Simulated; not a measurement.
This input was run:

```
crystal:
  lattice:
    - [-0.061997, 3.656631, 3.619347]
    - [3.931967, -0.197504, 3.754854]
    - [3.866868, 3.727039, -0.132404]
  atoms:
    - { symbol: Ir, position: [0.634639, 0.537492, 0.708012], spin: 1.0 }
    - { symbol: Ir, position: [0.171427, 0.620976, 0.611138], spin: 1.0 }
    - { symbol: Ir, position: [0.566028, 0.683537, 0.10699], spin: 1.0 }
    - { symbol: Ir, position: [0.613568, 0.173133, 0.64004], spin: 1.0 }
    - { symbol: Cm, position: [0.009542, 0.940134, 0.950653], spin: 7.0 }
    - { symbol: Cm, position: [0.207016, 0.279042, 0.226361], spin: 7.0 }
kpoints:
  mp_grid: { grid: [4, 4, 4], shift: [0.5, 0.0, 0.0] }
magnetization:
  spin_polarized: true
scf:
  occupations: { method: fermi_dirac }
  lower_state_search: "off"
  max_iter: 200
hamiltonian:
  pseudopotentials: { kind: paw }
  xc: pbe
  hubbard:
    projectors: all-electron-ortho-atomic
    sites:
      - { species: Cm, l: f, u_eff: 3.66 }
      - { species: Ir, l: d, u_eff: 1.3 }
basis:
  ecutwfc: 420
  fft_grid_basis: typed
output:
  forces: true
  stress: true
  eigenvalues: true
  populations: true
  elf: true
  write_potential: true
  volumetric_format: npy
  dos:
    e_range: [-12, 8]
    de: 0.05
    projected: { site_lists: { Cm: [Cm], Ir: [Ir] } }
checkpoint:
  read: saved_state
```

Predict the main features of the density of states.

It is a metal. The density of states at the Fermi level is about 3.9 per eV and cell (mean within 0.25 eV), or 0.65 per atom. By projected weight, the states within 0.3 eV of the Fermi level are Ir 5d (70 %) and Cm 6d (20 %). At the Fermi level spin up gives about 2.2 and spin down about 1.7 states per eV, a polarisation (up − down)/(up + down) of about 0.1. The two spin channels differ: the cell has a net moment of 14.0 μB, with spin up in the majority.

The run may have settled in a state above the lowest, so this need not be the ground state. The atoms aren't at rest in this cell (largest force 9.0 eV/Å), so the relaxed material can differ. The cell is at 25 GPa in this functional. Spin-orbit coupling is left out, which matters for Cm and Ir.

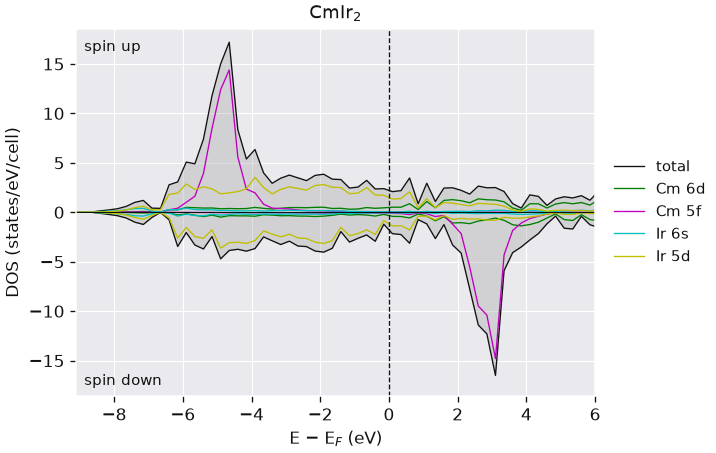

Density of states. Energies are counted from the Fermi level. The partial curves are projected on Löwdin-orthogonalised atomic shells. Spin-down states are drawn negative.

Simulated data, not a measurement (program: the program).

The run behind this (6 atoms in its input) took 2.4 min of wall time on one thread (processor not recorded). The program was a development build.
